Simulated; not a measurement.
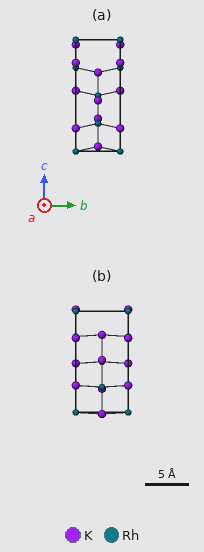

The structure of a crystal of K2Rh (built on the anatase_141 type) (coarse preliminary run) before (top) and after (bottom) a relaxation, at one scale.

Style: ball-and-stick. Shown: the conventional cell (2 times the calculation's cell), along the a axis. Lengths and directions refer to the drawn axes.

Case: anti-anatase type (I4_1/amd, No. 141).

The calculation used an electronic-structure code, DFT PBE, scalar-relativistic, plane waves, PAW.

Input
```yaml
crystal:
  lattice:
    - [-2.615790124, 2.615790124, 6.575066642]
    - [2.615790124, -2.615790124, 6.575066642]
    - [2.615790124, 2.615790124, -6.575066642]
  atoms:
    - { symbol: K, position: [0.2066, 0.2066, 0.0] }
    - { symbol: K, position: [0.9566, 0.4566, 0.5] }
    - { symbol: K, position: [0.5434, 0.0434, 0.5] }
    - { symbol: K, position: [0.7934, 0.7934, 0.0] }
    - { symbol: Rh, position: [0.0, 0.0, 0.0] }
    - { symbol: Rh, position: [0.75, 0.25, 0.5] }
basis:
  ecutwfc: 420
kpoints:
  mp_grid: { grid: [6, 6, 6] }
hamiltonian:
  xc: pbe
scf:
  occupations: { method: gaussian, width: 0.1 }
  lower_state_search: "off"
output:
  forces: true
  stress: true
  eigenvalues: true
relax:
  adjacent_minimum: "off"
  f_tol: 0.04
  max_steps: 70
  cell: { stress_tol: 0.4 }
```

Command:
```bash
dft run input.yaml --threads 1 --pin off --max-ram 2560MiB --backend cpu --events-out ev --progress --plain --runs-dir out
```

Describe what moved and what it gained.

The largest moves relative to the cell, 0.71 Å, are those of K1, K2, K3 and K4. K2 goes along +c. Rh stays in place. Cell: a = b 5.232 → 6.170 Å (+17.9 %), c 13.150 → 11.925 Å (−9.3 %). Volume +26.1 %. Among the contacts that change: K1–K3 3.384 → 4.566 Å, K1–Rh5 2.717 → 3.174 Å, K1–Rh6 2.677 → 3.091 Å. Among the angles between lasting bonds that change: Rh6–K4–Rh6 155.4° → 172.9°, K2–Rh5–K2 155.4° → 172.9°, K1–Rh5–K2 102.3° → 86.4°. The space group stays I4_1/amd (No. 141). Over 8 accepted moves (10 points after the start) the energy falls by 344 meV per atom. Largest force component: 0.66 eV/Å at the start, 0.009 eV/Å at the end. The pressure goes from 7.95 to 0.17 GPa. At 2 points the geometry stayed and the basis and grid were re-selected for the new cell (energy shift of 9.3 meV per atom at most each time).

Run time: the PBE cell relaxation behind this (6 atoms in its input) took 2.1 min of wall time on one thread of Intel Xeon Platinum 8488C (Sapphire Rapids), with a peak memory of 0.61 GiB. The host was shared, so the time is rough. The program was a development build.
